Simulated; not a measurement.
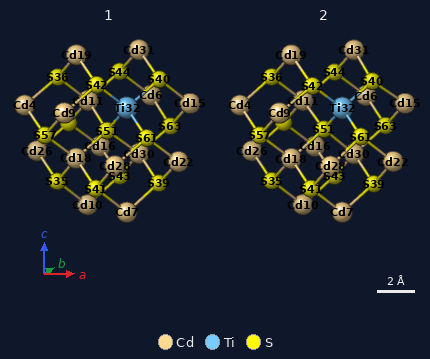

Two geometries of a defect cell of composition Cd31TiS32 (cell charge −1), drawn at one scale. One is the start of a relaxation, the other its converged end. A ball-and-stick model of the atoms within 5.0 Å of the atom that moves most (axes of the cell of the calculation (origin shifted)), seen slightly off an axis.

Method: DFT, PBEsol, PAW, plane waves. Settings: plane-wave cutoff 420 eV; k-point mesh 1 × 1 × 1; mesh shifted by (0.25, 0.25, 0.25); collinear spin; atoms relaxed in a fixed cell; force threshold 0.03 eV/Å; at most 80 steps.

Q: Which of the two is the end point?

A: Structure 2 is the relaxed one. The energy falls by 0.474 eV per cell of the calculation in 3 geometry steps. Largest force component: 0.76 eV/Å at the start, 0.013 eV/Å at the end. The largest move is that of an S atom, 0.16 Å roughly along [3 −1 2]. Largest moves by element: S 0.16 Å, Cd 0.04 Å, Ti 0.03 Å. The cell stays as it was. Among the contacts that change: S–Ti 2.551 → 2.393 Å, S–Ti 2.529 → 2.388 Å, Cd–S 2.466 → 2.558 Å, S–Ti 2.456 → 2.388 Å. Among the angles between lasting bonds that change: Cd–S–Cd 110.8° → 106.6°, Cd–S–Ti 108.4° → 112.1°, S–Cd–S 111.8° → 108.3°. The run took 15 s on 1 × NVIDIA GB300 Max-Q with 8 threads of Arm Neoverse-V2, peak memory 2.4 GiB.

Limits of the set-up: the cell is charged, on a uniform background, and energies carry no finite-size correction.
